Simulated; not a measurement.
**Molecular dynamics, with input and output: CH$_{6}$AlCl (part 1 of 4)**

The run: molecular dynamics of CH$_{6}$AlCl. Method and program: RKS B3LYP-D4/6-31G*.

It belongs to a series of runs on one base structure; here: dynamics from the highest image of the converged band.

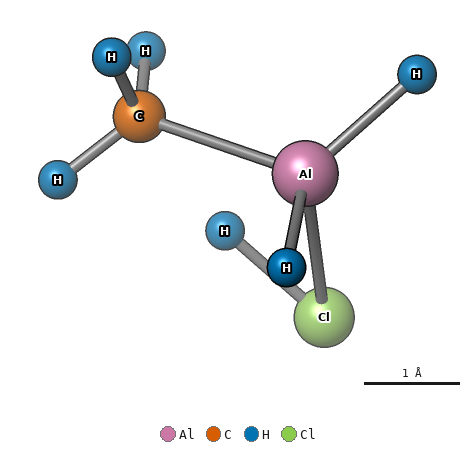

The input geometry (ball-and-stick view, seen at a tilt). Sticks mark near contacts. Bond lengths as drawn: Al–C 2.05 Å, Al–Cl 2.52 Å, Al–H 1.58 Å, Cl–H 1.42 Å and C–H 1.10 to 1.11 Å.

Input:
```yaml
crystal:
  periodic: [false, false, false]
  atoms:
    - { symbol: Al, position_ang: [-0.037397, -0.201107, 0.197111] }
    - { symbol: C, position_ang: [-0.018044, 0.003231, 2.238563] }
    - { symbol: H, position_ang: [-0.973193, -0.067251, 2.770178] }
    - { symbol: H, position_ang: [0.776594, -0.405486, 2.874164] }
    - { symbol: H, position_ang: [0.210401, 1.083357, 2.182005] }
    - { symbol: H, position_ang: [1.383866, -0.0812, -0.484878] }
    - { symbol: H, position_ang: [-1.411572, 0.217107, -0.462998] }
    - { symbol: Cl, position_ang: [-0.281169, -2.660225, 0.709642] }
    - { symbol: H, position_ang: [-0.151784, -1.576726, 1.620512] }
basis:
  gaussian: { orbitals: "6-31G*" }
hamiltonian:
  xc: b3lyp
  dispersion: d4
md:
  timestep: 0.5
  n_steps: 200
  ensemble: nve
  temperature: 300.0
  initial_velocities: maxwell_boltzmann
  seed: 9018
```

Launch command:
```bash
dft run input.yaml --threads 1 --pin off --max-ram 2048MiB --backend cpu --events-out ev --progress --plain --runs-dir out
```

Output:
```
Engine: dft, aarch64-unknown-linux-gnu
Functional definition: B3LYP
  parameter a0 = 0.2
  parameter ax = 0.72
  parameter ac = 0.81
  exchange = (1 - a0 - ax)*slater_x + ax*b88_x + a0*exact_x
  correlation = (1 - ac)*vwn_rpa_c + ac*lyp_c
723 factors; integrals over basis functions are off by at most 5.2e-4 eV
mean field evaluation 1: about -20249.6148 eV, gradient 4.3e1 eV
mean field evaluation 2: about -20246.8377 eV, gradient 5.1e1 eV
mean field evaluation 4: about -20254.0671 eV, gradient 1.9e0 eV
mean field evaluation 8: about -20254.0836 eV, gradient 2.4e-2 eV
mean field -20254.08356489 eV, -744.3238422987 hartree, gradient 3.8e-5 eV, S^2 0.000000; 0 other end points of the search recorded, 0 dependent functions left out
the calculation of the forces begins
reference -20254.08381567 eV, -744.3238515147 hartree; 21, 21 occupied and 44, 44 virtual orbitals, 723 factors
md step     0: t =     0.00 fs  T =   300.0 K  F+E_penalty+E_count = -20254.33933008 eV  E_kin = 0.271446 eV  conserved = -20254.06788409 eV  (24 SCF iters)
these checks for a lower state are left out or cut short: starts, cluster_reference, orbital_swaps, neighbouring_geometries, increment
723 factors; integrals over basis functions are off by at most 5.2e-4 eV
mean field evaluation 16: about -20254.0664 eV, gradient 3.2e-3 eV
mean field -20254.07245524 eV, -744.3234340267 hartree, gradient 7.4e-5 eV, S^2 0.000000; 0 other end points of the search recorded, 0 dependent functions left out
the calculation of the forces begins
reference -20254.07270563 eV, -744.3234432285 hartree; 21, 21 occupied and 44, 44 virtual orbitals, 723 factors
md step     1: t =     0.50 fs  T =   287.4 K  F+E_penalty+E_count = -20254.32786610 eV  E_kin = 0.260076 eV  conserved = -20254.06779040 eV  (24 SCF iters, 3 dispersion substeps)
[... from here on the SCF iterations and repeated set-up lines of each step are left out, up to the last step ...]
md step     2: t =     1.00 fs  T =   253.1 K  F+E_penalty+E_count = -20254.29627685 eV  E_kin = 0.229032 eV  conserved = -20254.06724500 eV  (25 SCF iters, 3 dispersion substeps)
md step     3: t =     1.50 fs  T =   206.8 K  F+E_penalty+E_count = -20254.25349965 eV  E_kin = 0.187110 eV  conserved = -20254.06638915 eV  (24 SCF iters, 3 dispersion substeps)
md step     4: t =     2.00 fs  T =   162.9 K  F+E_penalty+E_count = -20254.21299171 eV  E_kin = 0.147410 eV  conserved = -20254.06558167 eV  (24 SCF iters, 3 dispersion substeps)
md step     5: t =     2.50 fs  T =   134.8 K  F+E_penalty+E_count = -20254.18723333 eV  E_kin = 0.122013 eV  conserved = -20254.06522040 eV  (21 SCF iters, 3 dispersion substeps)
md step     6: t =     3.00 fs  T =   128.6 K  F+E_penalty+E_count = -20254.18180771 eV  E_kin = 0.116342 eV  conserved = -20254.06546527 eV  (22 SCF iters, 3 dispersion substeps)
md step     7: t =     3.50 fs  T =   140.3 K  F+E_penalty+E_count = -20254.19302826 eV  E_kin = 0.126907 eV  conserved = -20254.06612144 eV  (24 SCF iters, 3 dispersion substeps)
md step     8: t =     4.00 fs  T =   159.1 K  F+E_penalty+E_count = -20254.21077096 eV  E_kin = 0.143967 eV  conserved = -20254.06680395 eV  (25 SCF iters, 3 dispersion substeps)
md step     9: t =     4.50 fs  T =   173.5 K  F+E_penalty+E_count = -20254.22419972 eV  E_kin = 0.156994 eV  conserved = -20254.06720618 eV  (25 SCF iters, 3 dispersion substeps)
md step    10: t =     5.00 fs  T =   176.0 K  F+E_penalty+E_count = -20254.22651379 eV  E_kin = 0.159279 eV  conserved = -20254.06723444 eV  (24 SCF iters, 3 dispersion substeps)
md step    11: t =     5.50 fs  T =   165.4 K  F+E_penalty+E_count = -20254.21661332 eV  E_kin = 0.149644 eV  conserved = -20254.06696943 eV  (24 SCF iters, 3 dispersion substeps)
md step    12: t =     6.00 fs  T =   145.3 K  F+E_penalty+E_count = -20254.19807628 eV  E_kin = 0.131515 eV  conserved = -20254.06656091 eV  (25 SCF iters, 3 dispersion substeps)
md step    13: t =     6.50 fs  T =   122.4 K  F+E_penalty+E_count = -20254.17694113 eV  E_kin = 0.110794 eV  conserved = -20254.06614749 eV  (24 SCF iters, 3 dispersion substeps)
md step    14: t =     7.00 fs  T =   103.6 K  F+E_penalty+E_count = -20254.15953032 eV  E_kin = 0.093705 eV  conserved = -20254.06582555 eV  (23 SCF iters, 3 dispersion substeps)
md step    15: t =     7.50 fs  T =    94.2 K  F+E_penalty+E_count = -20254.15086661 eV  E_kin = 0.085218 eV  conserved = -20254.06564849 eV  (22 SCF iters, 3 dispersion substeps)
md step    16: t =     8.00 fs  T =    97.4 K  F+E_penalty+E_count = -20254.15374453 eV  E_kin = 0.088105 eV  conserved = -20254.06563968 eV  (22 SCF iters, 3 dispersion substeps)
md step    17: t =     8.50 fs  T =   113.3 K  F+E_penalty+E_count = -20254.16830920 eV  E_kin = 0.102508 eV  conserved = -20254.06580138 eV  (22 SCF iters, 3 dispersion substeps)
md step    18: t =     9.00 fs  T =   139.1 K  F+E_penalty+E_count = -20254.19200446 eV  E_kin = 0.125886 eV  conserved = -20254.06611821 eV  (23 SCF iters, 3 dispersion substeps)
md step    19: t =     9.50 fs  T =   169.4 K  F+E_penalty+E_count = -20254.21984346 eV  E_kin = 0.153292 eV  conserved = -20254.06655149 eV  (26 SCF iters, 3 dispersion substeps)
md step    20: t =    10.00 fs  T =   196.8 K  F+E_penalty+E_count = -20254.24508169 eV  E_kin = 0.178053 eV  conserved = -20254.06702909 eV  (25 SCF iters, 3 dispersion substeps)
md step    21: t =    10.50 fs  T =   213.3 K  F+E_penalty+E_count = -20254.26044412 eV  E_kin = 0.193010 eV  conserved = -20254.06743386 eV  (24 SCF iters, 3 dispersion substeps)
md step    22: t =    11.00 fs  T =   212.6 K  F+E_penalty+E_count = -20254.26001933 eV  E_kin = 0.192407 eV  conserved = -20254.06761257 eV  (24 SCF iters, 3 dispersion substeps)
md step    23: t =    11.50 fs  T =   192.5 K  F+E_penalty+E_count = -20254.24162956 eV  E_kin = 0.174207 eV  conserved = -20254.06742254 eV  (24 SCF iters, 3 dispersion substeps)
md step    24: t =    12.00 fs  T =   157.0 K  F+E_penalty+E_count = -20254.20889660 eV  E_kin = 0.142069 eV  conserved = -20254.06682745 eV  (24 SCF iters, 3 dispersion substeps)
md step    25: t =    12.50 fs  T =   116.7 K  F+E_penalty+E_count = -20254.17156378 eV  E_kin = 0.105568 eV  conserved = -20254.06599576 eV  (24 SCF iters, 3 dispersion substeps)
md step    26: t =    13.00 fs  T =    85.6 K  F+E_penalty+E_count = -20254.14271835 eV  E_kin = 0.077425 eV  conserved = -20254.06529309 eV  (24 SCF iters, 3 dispersion substeps)
md step    27: t =    13.50 fs  T =    75.3 K  F+E_penalty+E_count = -20254.13320780 eV  E_kin = 0.068118 eV  conserved = -20254.06508946 eV  (22 SCF iters, 3 dispersion substeps)
md step    28: t =    14.00 fs  T =    89.1 K  F+E_penalty+E_count = -20254.14615068 eV  E_kin = 0.080657 eV  conserved = -20254.06549357 eV  (22 SCF iters, 3 dispersion substeps)
md step    29: t =    14.50 fs  T =   120.5 K  F+E_penalty+E_count = -20254.17534111 eV  E_kin = 0.109074 eV  conserved = -20254.06626734 eV  (25 SCF iters, 3 dispersion substeps)
md step    30: t =    15.00 fs  T =   156.6 K  F+E_penalty+E_count = -20254.20874663 eV  E_kin = 0.141733 eV  conserved = -20254.06701344 eV  (24 SCF iters, 3 dispersion substeps)
md step    31: t =    15.50 fs  T =   184.6 K  F+E_penalty+E_count = -20254.23446693 eV  E_kin = 0.167032 eV  conserved = -20254.06743513 eV  (24 SCF iters, 3 dispersion substeps)
md step    32: t =    16.00 fs  T =   196.6 K  F+E_penalty+E_count = -20254.24535999 eV  E_kin = 0.177906 eV  conserved = -20254.06745398 eV  (24 SCF iters, 3 dispersion substeps)
md step    33: t =    16.50 fs  T =   191.6 K  F+E_penalty+E_count = -20254.24048060 eV  E_kin = 0.173321 eV  conserved = -20254.06715999 eV  (25 SCF iters, 3 dispersion substeps)
md step    34: t =    17.00 fs  T =   173.7 K  F+E_penalty+E_count = -20254.22389311 eV  E_kin = 0.157186 eV  conserved = -20254.06670733 eV  (24 SCF iters, 3 dispersion substeps)
md step    35: t =    17.50 fs  T =   150.4 K  F+E_penalty+E_count = -20254.20236516 eV  E_kin = 0.136127 eV  conserved = -20254.06623787 eV  (26 SCF iters, 3 dispersion substeps)
md step    36: t =    18.00 fs  T =   129.6 K  F+E_penalty+E_count = -20254.18312878 eV  E_kin = 0.117276 eV  conserved = -20254.06585260 eV  (26 SCF iters, 3 dispersion substeps)
md step    37: t =    18.50 fs  T =   117.8 K  F+E_penalty+E_count = -20254.17221811 eV  E_kin = 0.106605 eV  conserved = -20254.06561263 eV  (22 SCF iters, 3 dispersion substeps)
md step    38: t =    19.00 fs  T =   119.2 K  F+E_penalty+E_count = -20254.17342801 eV  E_kin = 0.107878 eV  conserved = -20254.06554963 eV  (24 SCF iters, 3 dispersion substeps)
md step    39: t =    19.50 fs  T =   134.9 K  F+E_penalty+E_count = -20254.18776539 eV  E_kin = 0.122092 eV  conserved = -20254.06567356 eV  (22 SCF iters, 3 dispersion substeps)
md step    40: t =    20.00 fs  T =   162.8 K  F+E_penalty+E_count = -20254.21328958 eV  E_kin = 0.147318 eV  conserved = -20254.06597152 eV  (24 SCF iters, 3 dispersion substeps)
md step    41: t =    20.50 fs  T =   197.8 K  F+E_penalty+E_count = -20254.24535791 eV  E_kin = 0.178959 eV  conserved = -20254.06639871 eV  (25 SCF iters, 3 dispersion substeps)
md step    42: t =    21.00 fs  T =   232.7 K  F+E_penalty+E_count = -20254.27741526 eV  E_kin = 0.210551 eV  conserved = -20254.06686402 eV  (24 SCF iters, 3 dispersion substeps)
md step    43: t =    21.50 fs  T =   260.0 K  F+E_penalty+E_count = -20254.30251674 eV  E_kin = 0.235294 eV  conserved = -20254.06722275 eV  (25 SCF iters, 3 dispersion substeps)
md step    44: t =    22.00 fs  T =   274.5 K  F+E_penalty+E_count = -20254.31563019 eV  E_kin = 0.248331 eV  conserved = -20254.06729920 eV  (24 SCF iters, 3 dispersion substeps)
md step    45: t =    22.50 fs  T =   275.6 K  F+E_penalty+E_count = -20254.31629832 eV  E_kin = 0.249338 eV  conserved = -20254.06696057 eV  (25 SCF iters, 3 dispersion substeps)
md step    46: t =    23.00 fs  T =   269.9 K  F+E_penalty+E_count = -20254.31048724 eV  E_kin = 0.244253 eV  conserved = -20254.06623380 eV  (25 SCF iters, 3 dispersion substeps)
md step    47: t =    23.50 fs  T =   270.3 K  F+E_penalty+E_count = -20254.30991989 eV  E_kin = 0.244538 eV  conserved = -20254.06538220 eV  (25 SCF iters, 3 dispersion substeps)
md step    48: t =    24.00 fs  T =   290.8 K  F+E_penalty+E_count = -20254.32793403 eV  E_kin = 0.263122 eV  conserved = -20254.06481246 eV  (24 SCF iters, 3 dispersion substeps)
md step    49: t =    24.50 fs  T =   341.0 K  F+E_penalty+E_count = -20254.37337759 eV  E_kin = 0.308564 eV  conserved = -20254.06481322 eV  (25 SCF iters, 3 dispersion substeps)
md step    50: t =    25.00 fs  T =   421.1 K  F+E_penalty+E_count = -20254.44639491 eV  E_kin = 0.381059 eV  conserved = -20254.06533637 eV  (24 SCF iters, 3 dispersion substeps)
md step    51: t =    25.50 fs  T =   522.9 K  F+E_penalty+E_count = -20254.53915661 eV  E_kin = 0.473088 eV  conserved = -20254.06606814 eV  (24 SCF iters, 3 dispersion substeps)
md step    52: t =    26.00 fs  T =   634.2 K  F+E_penalty+E_count = -20254.64054106 eV  E_kin = 0.573816 eV  conserved = -20254.06672469 eV  (24 SCF iters, 3 dispersion substeps)
md step    53: t =    26.50 fs  T =   744.1 K  F+E_penalty+E_count = -20254.74060020 eV  E_kin = 0.673310 eV  conserved = -20254.06729033 eV  (23 SCF iters, 3 dispersion substeps)
md step    54: t =    27.00 fs  T =   843.5 K  F+E_penalty+E_count = -20254.83127050 eV  E_kin = 0.763214 eV  conserved = -20254.06805634 eV  (23 SCF iters, 3 dispersion substeps)
md step    55: t =    27.50 fs  T =   920.9 K  F+E_penalty+E_count = -20254.90273155 eV  E_kin = 0.833267 eV  conserved = -20254.06946453 eV  (24 SCF iters, 3 dispersion substeps)
md step    56: t =    28.00 fs  T =   957.2 K  F+E_penalty+E_count = -20254.93785803 eV  E_kin = 0.866122 eV  conserved = -20254.07173651 eV  (27 SCF iters, 3 dispersion substeps)
md step    57: t =    28.50 fs  T =   924.3 K  F+E_penalty+E_count = -20254.91053692 eV  E_kin = 0.836353 eV  conserved = -20254.07418436 eV  (26 SCF iters, 3 dispersion substeps)
md step    58: t =    29.00 fs  T =   799.4 K  F+E_penalty+E_count = -20254.79778581 eV  E_kin = 0.723299 eV  conserved = -20254.07448670 eV  (27 SCF iters, 3 dispersion substeps)
md step    59: t =    29.50 fs  T =   601.3 K  F+E_penalty+E_count = -20254.61375657 eV  E_kin = 0.544064 eV  conserved = -20254.06969253 eV  (24 SCF iters, 3 dispersion substeps)
md step    60: t =    30.00 fs  T =   425.6 K  F+E_penalty+E_count = -20254.44610874 eV  E_kin = 0.385053 eV  conserved = -20254.06105528 eV  (27 SCF iters, 3 dispersion substeps)
md step    61: t =    30.50 fs  T =   409.7 K  F+E_penalty+E_count = -20254.42766927 eV  E_kin = 0.370682 eV  conserved = -20254.05698723 eV  (27 SCF iters, 3 dispersion substeps)
md step    62: t =    31.00 fs  T =   612.2 K  F+E_penalty+E_count = -20254.61695949 eV  E_kin = 0.553970 eV  conserved = -20254.06298986 eV  (24 SCF iters, 3 dispersion substeps)
md step    63: t =    31.50 fs  T =   942.8 K  F+E_penalty+E_count = -20254.92566462 eV  E_kin = 0.853081 eV  conserved = -20254.07258374 eV  (26 SCF iters, 3 dispersion substeps)
md step    64: t =    32.00 fs  T =  1246.3 K  F+E_penalty+E_count = -20255.20529204 eV  E_kin = 1.127679 eV  conserved = -20254.07761270 eV  (23 SCF iters, 3 dispersion substeps)
md step    65: t =    32.50 fs  T =  1423.3 K  F+E_penalty+E_count = -20255.36501682 eV  E_kin = 1.287818 eV  conserved = -20254.07719845 eV  (23 SCF iters, 3 dispersion substeps)
md step    66: t =    33.00 fs  T =  1459.8 K  F+E_penalty+E_count = -20255.39506109 eV  E_kin = 1.320884 eV  conserved = -20254.07417669 eV  (23 SCF iters, 3 dispersion substeps)
md step    67: t =    33.50 fs  T =  1392.6 K  F+E_penalty+E_count = -20255.33082320 eV  E_kin = 1.260074 eV  conserved = -20254.07074960 eV  (23 SCF iters, 3 dispersion substeps)
md step    68: t =    34.00 fs  T =  1272.6 K  F+E_penalty+E_count = -20255.21937321 eV  E_kin = 1.151489 eV  conserved = -20254.06788447 eV  (23 SCF iters, 3 dispersion substeps)
md step    69: t =    34.50 fs  T =  1145.4 K  F+E_penalty+E_count = -20255.10237107 eV  E_kin = 1.036377 eV  conserved = -20254.06599449 eV  (24 SCF iters, 3 dispersion substeps)
md step    70: t =    35.00 fs  T =  1042.0 K  F+E_penalty+E_count = -20255.00803534 eV  E_kin = 0.942802 eV  conserved = -20254.06523337 eV  (25 SCF iters, 3 dispersion substeps)
md step    71: t =    35.50 fs  T =   975.4 K  F+E_penalty+E_count = -20254.94800345 eV  E_kin = 0.882597 eV  conserved = -20254.06540610 eV  (24 SCF iters, 3 dispersion substeps)
md step    72: t =    36.00 fs  T =   943.7 K  F+E_penalty+E_count = -20254.91985469 eV  E_kin = 0.853862 eV  conserved = -20254.06599236 eV  (24 SCF iters, 3 dispersion substeps)
md step    73: t =    36.50 fs  T =   937.4 K  F+E_penalty+E_count = -20254.91464233 eV  E_kin = 0.848205 eV  conserved = -20254.06643753 eV  (24 SCF iters, 3 dispersion substeps)
md step    74: t =    37.00 fs  T =   949.1 K  F+E_penalty+E_count = -20254.92518680 eV  E_kin = 0.858745 eV  conserved = -20254.06644143 eV  (25 SCF iters, 3 dispersion substeps)
md step    75: t =    37.50 fs  T =   977.9 K  F+E_penalty+E_count = -20254.95081674 eV  E_kin = 0.884792 eV  conserved = -20254.06602458 eV  (24 SCF iters, 3 dispersion substeps)
md step    76: t =    38.00 fs  T =  1030.0 K  F+E_penalty+E_count = -20254.99735789 eV  E_kin = 0.931939 eV  conserved = -20254.06541910 eV  (24 SCF iters, 3 dispersion substeps)
md step    77: t =    38.50 fs  T =  1115.0 K  F+E_penalty+E_count = -20255.07378471 eV  E_kin = 1.008836 eV  conserved = -20254.06494856 eV  (25 SCF iters, 3 dispersion substeps)
md step    78: t =    39.00 fs  T =  1240.4 K  F+E_penalty+E_count = -20255.18734421 eV  E_kin = 1.122370 eV  conserved = -20254.06497430 eV  (23 SCF iters, 3 dispersion substeps)
md step    79: t =    39.50 fs  T =  1406.0 K  F+E_penalty+E_count = -20255.33809774 eV  E_kin = 1.272201 eV  conserved = -20254.06589645 eV  (24 SCF iters, 3 dispersion substeps)
md step    80: t =    40.00 fs  T =  1597.0 K  F+E_penalty+E_count = -20255.51312282 eV  E_kin = 1.445003 eV  conserved = -20254.06811988 eV  (24 SCF iters, 3 dispersion substeps)
md step    81: t =    40.50 fs  T =  1778.7 K  F+E_penalty+E_count = -20255.68120809 eV  E_kin = 1.609374 eV  conserved = -20254.07183383 eV  (23 SCF iters, 3 dispersion substeps)
md step    82: t =    41.00 fs  T =  1895.9 K  F+E_penalty+E_count = -20255.79180768 eV  E_kin = 1.715432 eV  conserved = -20254.07637546 eV  (23 SCF iters, 3 dispersion substeps)
md step    83: t =    41.50 fs  T =  1888.5 K  F+E_penalty+E_count = -20255.78792460 eV  E_kin = 1.708748 eV  conserved = -20254.07917648 eV  (25 SCF iters, 3 dispersion substeps)
md step    84: t =    42.00 fs  T =  1735.7 K  F+E_penalty+E_count = -20255.64638906 eV  E_kin = 1.570533 eV  conserved = -20254.07585610 eV  (24 SCF iters, 3 dispersion substeps)
md step    85: t =    42.50 fs  T =  1515.7 K  F+E_penalty+E_count = -20255.43686483 eV  E_kin = 1.371435 eV  conserved = -20254.06542975 eV  (23 SCF iters, 3 dispersion substeps)
md step    86: t =    43.00 fs  T =  1397.2 K  F+E_penalty+E_count = -20255.32160927 eV  E_kin = 1.264190 eV  conserved = -20254.05741968 eV  (23 SCF iters, 3 dispersion substeps)
md step    87: t =    43.50 fs  T =  1496.5 K  F+E_penalty+E_count = -20255.41613598 eV  E_kin = 1.354031 eV  conserved = -20254.06210531 eV  (23 SCF iters, 3 dispersion substeps)
md step    88: t =    44.00 fs  T =  1747.2 K  F+E_penalty+E_count = -20255.65401374 eV  E_kin = 1.580880 eV  conserved = -20254.07313396 eV  (22 SCF iters, 3 dispersion substeps)
md step    89: t =    44.50 fs  T =  1979.3 K  F+E_penalty+E_count = -20255.86954758 eV  E_kin = 1.790890 eV  conserved = -20254.07865790 eV  (22 SCF iters, 3 dispersion substeps)
md step    90: t =    45.00 fs  T =  2084.7 K  F+E_penalty+E_count = -20255.96340120 eV  E_kin = 1.886301 eV  conserved = -20254.07710004 eV  (22 SCF iters, 3 dispersion substeps)
md step    91: t =    45.50 fs  T =  2062.8 K  F+E_penalty+E_count = -20255.93939346 eV  E_kin = 1.866450 eV  conserved = -20254.07294328 eV  (24 SCF iters, 3 dispersion substeps)
md step    92: t =    46.00 fs  T =  1965.0 K  F+E_penalty+E_count = -20255.84756166 eV  E_kin = 1.778005 eV  conserved = -20254.06955674 eV  (24 SCF iters, 3 dispersion substeps)
md step    93: t =    46.50 fs  T =  1840.9 K  F+E_penalty+E_count = -20255.73346638 eV  E_kin = 1.665681 eV  conserved = -20254.06778581 eV  (24 SCF iters, 3 dispersion substeps)
md step    94: t =    47.00 fs  T =  1718.7 K  F+E_penalty+E_count = -20255.62217892 eV  E_kin = 1.555078 eV  conserved = -20254.06710055 eV  (24 SCF iters, 3 dispersion substeps)
md step    95: t =    47.50 fs  T =  1610.3 K  F+E_penalty+E_count = -20255.52375414 eV  E_kin = 1.457012 eV  conserved = -20254.06674181 eV  (24 SCF iters, 3 dispersion substeps)
md step    96: t =    48.00 fs  T =  1522.1 K  F+E_penalty+E_count = -20255.44346611 eV  E_kin = 1.377192 eV  conserved = -20254.06627380 eV  (25 SCF iters, 3 dispersion substeps)
md step    97: t =    48.50 fs  T =  1461.6 K  F+E_penalty+E_count = -20255.38811098 eV  E_kin = 1.322481 eV  conserved = -20254.06562960 eV  (24 SCF iters, 3 dispersion substeps)
md step    98: t =    49.00 fs  T =  1439.2 K  F+E_penalty+E_count = -20255.36718377 eV  E_kin = 1.302215 eV  conserved = -20254.06496892 eV  (24 SCF iters, 3 dispersion substeps)
md step    99: t =    49.50 fs  T =  1465.7 K  F+E_penalty+E_count = -20255.39069481 eV  E_kin = 1.326156 eV  conserved = -20254.06453902 eV  (24 SCF iters, 3 dispersion substeps)
```

Timing: the B3LYP-D4/6-31G* dynamics run behind this (9 atoms in its input) took 7 min (wall time) on one thread of Arm Neoverse V2, with a peak memory of 0.12 GiB. The host was shared with other jobs. The program was a development build.
